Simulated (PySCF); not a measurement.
C4H13GeN (SMILES CC[CH2][GeH2][NH]C)

```yaml
atoms:
  - { symbol: C, position_ang: [-2.0408, 1.0130, -0.6579] }
  - { symbol: C, position_ang: [-1.9263, -0.2422, 0.1929] }
  - { symbol: C, position_ang: [-1.0451, -1.2969, -0.4649] }
  - { symbol: Ge, position_ang: [0.8241, -0.7280, -0.7954] }
  - { symbol: N, position_ang: [1.4100, 0.1841, 0.6690] }
  - { symbol: C, position_ang: [2.7486, 0.7421, 0.7294] }
  - { symbol: H, position_ang: [-2.7132, 1.7321, -0.1953] }
  - { symbol: H, position_ang: [-1.0605, 1.4746, -0.7666] }
  - { symbol: H, position_ang: [-2.4205, 0.7697, -1.6483] }
  - { symbol: H, position_ang: [-1.5080, 0.0245, 1.1660] }
  - { symbol: H, position_ang: [-2.9228, -0.6610, 0.3641] }
  - { symbol: H, position_ang: [-1.4847, -1.5967, -1.4177] }
  - { symbol: H, position_ang: [-1.0215, -2.1929, 0.1602] }
  - { symbol: H, position_ang: [1.6793, -1.9387, -1.1606] }
  - { symbol: H, position_ang: [1.0210, 0.2455, -1.9297] }
  - { symbol: H, position_ang: [1.1605, -0.2316, 1.5566] }
  - { symbol: H, position_ang: [2.9695, 1.2050, -0.2313] }
  - { symbol: H, position_ang: [2.7959, 1.5108, 1.5033] }
  - { symbol: H, position_ang: [3.5248, -0.0042, 0.9339] }
```

Geometry: GFN2-xTB.

Method: CAM-B3LYP/def2-SVPD, SCF density, gas phase (PySCF 2.14.0).

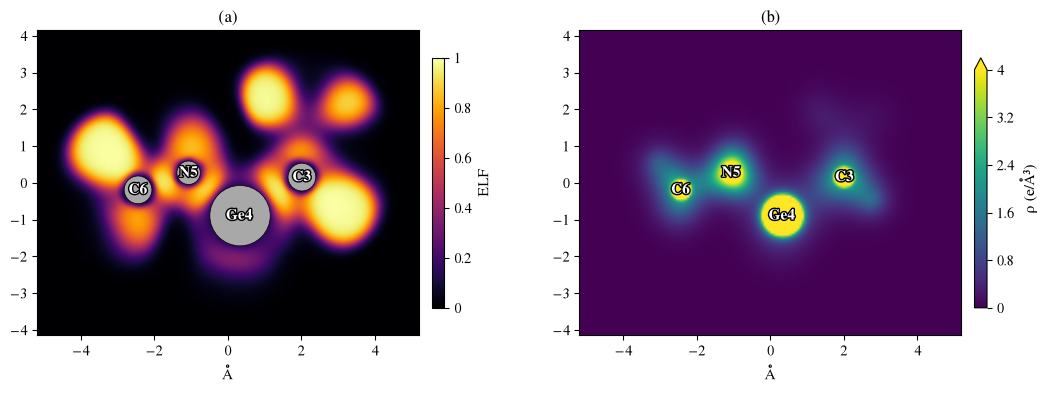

Figure 1. (a) ELF; (b) electron density on the plane of atoms C3, Ge4 and N5. Grey discs cover the atomic cores in the ELF map.

Q: What do the fields say about this system?

A: Atoms in the plane: C, Ge and N.
C–N (1.45 Å): ρ is about 1.9 e/Å³ halfway; the ELF peaks at about 0.95 between the atoms (a shared electron pair).
Ge–N (1.82 Å): ρ is about 1 e/Å³ halfway; the ELF peaks at about 0.90 in the valence shell of N, 0.6 Å from its nucleus, and is about 0.50 at the midpoint.
C–Ge (1.98 Å): ρ is about 0.87 e/Å³ halfway; the ELF peaks at about 0.95 in the valence shell of C, 0.7 Å from its nucleus, and is about 0.75 at the midpoint.

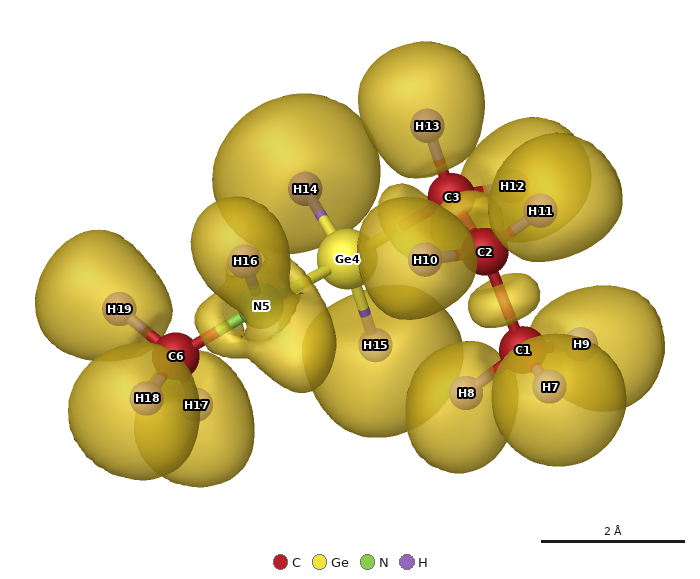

Figure 2. Isosurface of the ELF at 0.75 (yellow), seen at a tilt. Core shells and regions of very low density are left out.

Q: Describe the localisation domains.

A: At this value the surface marks out two regions between bonded C–C atoms (shared pairs), twelve regions around hydrogen nuclei, one lobe of the valence shell of C pointing towards Ge (polar bonds) and one joined region spread over several atoms (H, N), in which their bonds and any lone pairs are merged. Along the contacts the grid gives the following. C–C (1.52 Å): the ELF peaks at about 0.95 between the atoms; a shared electron pair.

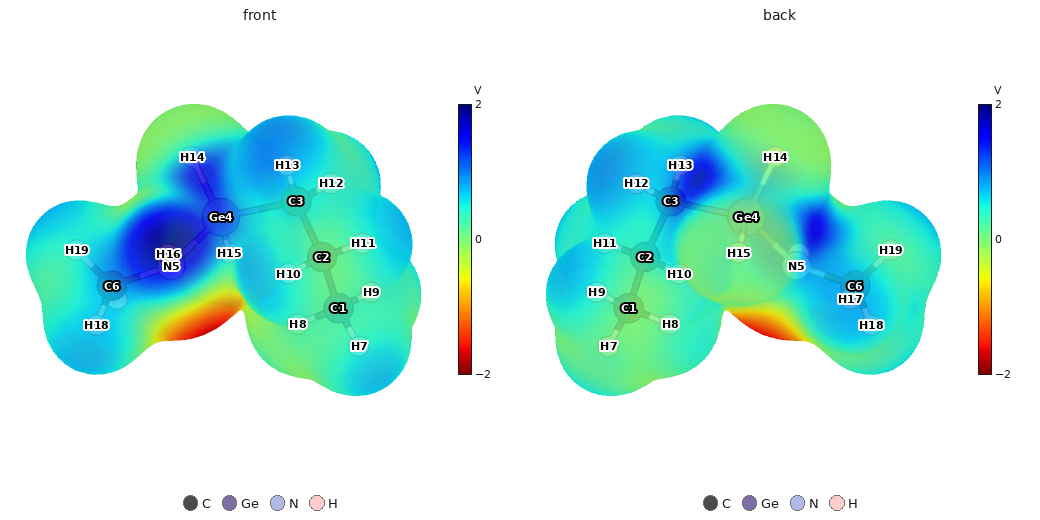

Figure 3. The molecular electrostatic potential painted on the density surface at 0.004 e/bohr³, seen from the front and from behind; the colour scale runs from red (negative) to blue (positive).

Q: Which sites attract a positive test charge, and which a negative one?

A: A positive charge is drawn to the negative regions and a negative charge to the positive ones. The most negative region (about −1.6 V) lies over N5, the most positive (about +1.9 V) over H16. N5 is a likely acceptor of a hydrogen bond.

Q: What dipole moment does the calculation give?

A: Its dipole moment is 0.92 D.

Cost: the TDDFT CAM-B3LYP/def2-SVPD run behind this (19 atoms in its input) took 79 s (wall time) on one thread of Arm Neoverse V2, with a peak memory of 1.2 GiB. The host was shared with other jobs.
